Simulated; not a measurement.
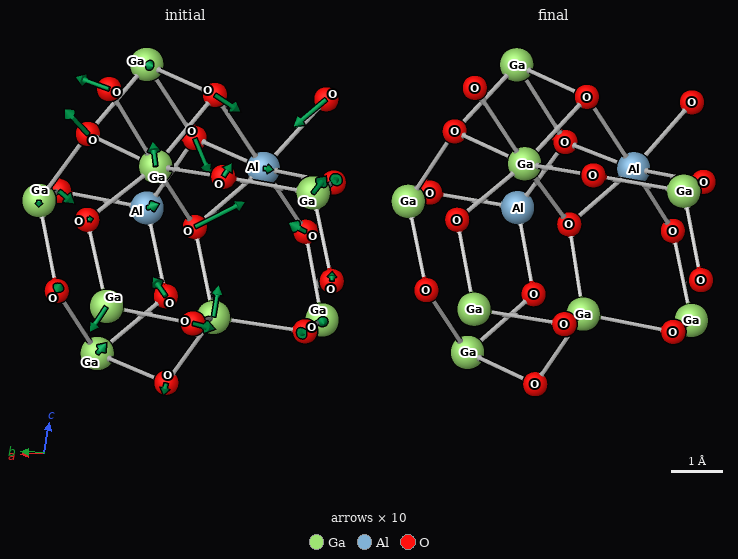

The structure of crystalline Ga42Al6O72 (a generated structure) before (left) and after (right) a relaxation, at one scale. The green arrows give the displacements, 10 times their true length.

A ball-and-stick model of the atoms within 4.2 Å of the atom that moves most (axes of the cell of the calculation), seen from a free direction.

The calculation used DFT, PBEsol, PAW, plane waves. Settings: plane-wave cutoff 420 eV; k-point mesh 1 × 1 × 1; mesh shifted by (0.25, 0.25, 0.25); no spin polarisation; cell relaxed at fixed alpha, beta, gamma; force threshold 0.03 eV/Å; at most 80 steps.

Describe what moved and what it gained.

Over 3 accepted moves (4 points after the start) the energy falls by 2.527 eV per cell of the calculation. Largest force component: 2.1 eV/Å at the start, 0.026 eV/Å at the end. Pressure: 0.80 GPa at the start and −0.01 GPa at the end. At 1 point the geometry stayed and the basis and grid were re-selected for the new cell (energy shift of 5.7 meV per cell of the calculation at most each time). An O atom moves most relative to the cell: 0.12 Å roughly along [−1 −2 1]. By element the largest moves are O 0.12 Å, Ga 0.07 Å, Al 0.06 Å. The drawn cell changes as follows: a 12.222 → 12.219 Å (0.0 %), b 9.096 → 9.091 Å (−0.1 %), c 11.579 → 11.576 Å (0.0 %); the volume changes by −0.1 %. Near-neighbour distances that change, for instance: Al–O 1.992 → 1.888 Å, Al–O 2.093 → 1.999 Å, Ga–O 1.793 → 1.870 Å, Ga–O 1.760 → 1.836 Å. Among the angles between lasting bonds that change: O–Ga–O 103.7° → 107.9°, O–Ga–O 89.8° → 93.9°, O–Ga–O 168.7° → 172.8°. The space group stays P1 (No. 1). The run took 17 s on 1 × NVIDIA H100 80GB HBM3 with 4 threads of AMD EPYC 7R13 Processor, peak memory 1.6 GiB.
